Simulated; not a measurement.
# What a change does: single-point calculation on C$_{2}$H$_{4}$FGeNO

System: C$_{2}$H$_{4}$FGeNO, SMILES C[O][GeH]([F])[C]#N.
Method of the first run: RKS PBE0-D4/def2-TZVPP.

The geometry comes from this level: PBE0-D4/def2-TZVP. Text and figures count atoms from 1; the logs count them from 0 in places.

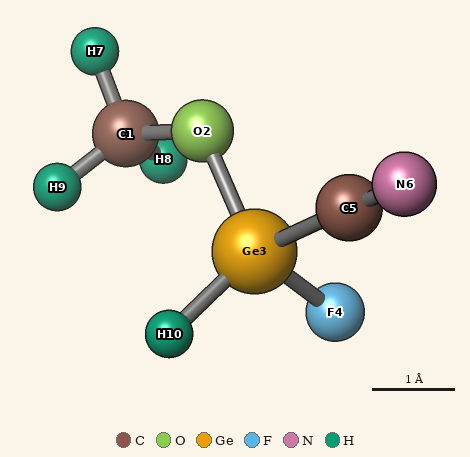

The structure as given in the input (ball-and-stick view, seen at a tilt; atoms are numbered from 1 in the order of the input). Sticks mark near contacts. Bond lengths as drawn: C–Ge 1.91 Å, C–H 1.09 to 1.10 Å, C–N 1.15 Å, C–O 1.42 Å, F–Ge 1.73 Å, Ge–H 1.53 Å and Ge–O 1.74 Å.

The input, the first run:
```yaml
crystal:
  periodic: [false, false, false]
  atoms:
    - {symbol: C, position_ang: [0.376774, -1.730111, 0.231611]}
    - {symbol: O, position_ang: [-0.094659, -0.465586, 0.666900]}
    - {symbol: Ge, position_ang: [-0.044433, 0.903699, -0.410288]}
    - {symbol: F, position_ang: [-1.168618, 0.655849, -1.696358]}
    - {symbol: C, position_ang: [-0.720659, 2.364749, 0.620470]}
    - {symbol: N, position_ang: [-1.087511, 3.271513, 1.225906]}
    - {symbol: H, position_ang: [0.403903, -2.383496, 1.104182]}
    - {symbol: H, position_ang: [-0.291358, -2.167830, -0.515679]}
    - {symbol: H, position_ang: [1.388642, -1.670473, -0.186312]}
    - {symbol: H, position_ang: [1.321017, 1.170587, -1.037531]}
basis:
  gaussian: {orbitals: def2-TZVPP}
hamiltonian: {xc: pbe0, dispersion: d4}
output: {orbitals: {seedname: orbitals}}
```

Hardware: 4 CPU threads, shared host.

Output (the first run):
```
Functional definition: PBE0
  parameter a = 0.25
  parameter kappa = 0.804
  parameter beta = 0.06672455060314922
  exchange = (1 - a)*pbe_x(kappa = kappa, mu = beta*pi^2/3) + a*exact_x
  correlation = pbe_c(beta = beta)
1459 factors; their error is unknown
mean field evaluation 1: about -64889.2555 eV, gradient 7.4e1 eV
mean field evaluation 2: about -64870.2216 eV, gradient 1.3e2 eV
mean field evaluation 4: about -64898.7945 eV, gradient 9.7e0 eV
mean field evaluation 8: about -64898.9634 eV, gradient 7.6e-2 eV
mean field evaluation 16: about -64899.2462 eV, gradient 3.0e-5 eV
mean field -64899.24620295 eV, -2385.0033076695 hartree, gradient 3.0e-5 eV, S^2 0.000000; 0 other end points of the search recorded, 0 dependent functions left out
reference -64899.24623329 eV, -2385.0033087845 hartree; 36, 36 occupied and 223, 223 virtual orbitals, 1459 factors
Total energy: -64899.41726882 eV, -2385.0095942241 hartree
```

For the second run the input was changed thus:
```diff
-  gaussian: {orbitals: def2-TZVPP}
+  gaussian: {orbitals: def2-SVP}
```

How does the second run compare with the first run?

The total energy of the second run is 397.3 kcal/mol higher, which measures the change of settings and not a stability. The HOMO goes from −9.05 to −8.94 eV. The LUMO goes from −1.06 to −0.86 eV. The basis functions go from 259 to 122.

Output (the second run):
```
Functional definition: PBE0
  parameter a = 0.25
  parameter kappa = 0.804
  parameter beta = 0.06672455060314922
  exchange = (1 - a)*pbe_x(kappa = kappa, mu = beta*pi^2/3) + a*exact_x
  correlation = pbe_c(beta = beta)
1210 factors; integrals over basis functions are off by at most 1.4e-3 eV
mean field evaluation 1: about -64874.2377 eV, gradient 6.2e1 eV
mean field evaluation 2: about -64860.0953 eV, gradient 1.1e2 eV
mean field evaluation 4: about -64881.7308 eV, gradient 7.3e0 eV
mean field evaluation 8: about -64882.0146 eV, gradient 9.7e-1 eV
mean field evaluation 16: about -64882.0167 eV, gradient 2.2e-4 eV
mean field -64882.01668993 eV, -2384.3701347445 hartree, gradient 2.9e-5 eV, S^2 0.000000; 0 other end points of the search recorded, 0 dependent functions left out
reference -64882.01671570 eV, -2384.3701356915 hartree; 36, 36 occupied and 86, 86 virtual orbitals, 1210 factors
Total energy: -64882.18775122 eV, -2384.3764211311 hartree
```

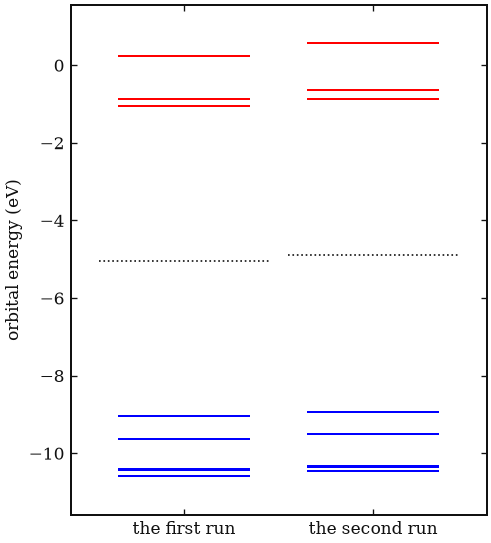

The five highest filled and three lowest empty orbital energies of the two runs; the dotted lines part filled from empty levels. The HOMO–LUMO gap is 7.99 eV in the first run and 8.08 eV in the second run.

The two runs side by side:

| quantity | the first run | the second run |
| --- | --- | --- |
| outcome | converged | converged |
| total energy (hartree) | −2385.009594 | −2384.376421 |
| HOMO (eV) | −9.05 | −8.94 |
| LUMO (eV) | −1.06 | −0.86 |
| basis functions | 259 | 122 |
| wall time (shared host) | 3.8 s | 1.5 s |
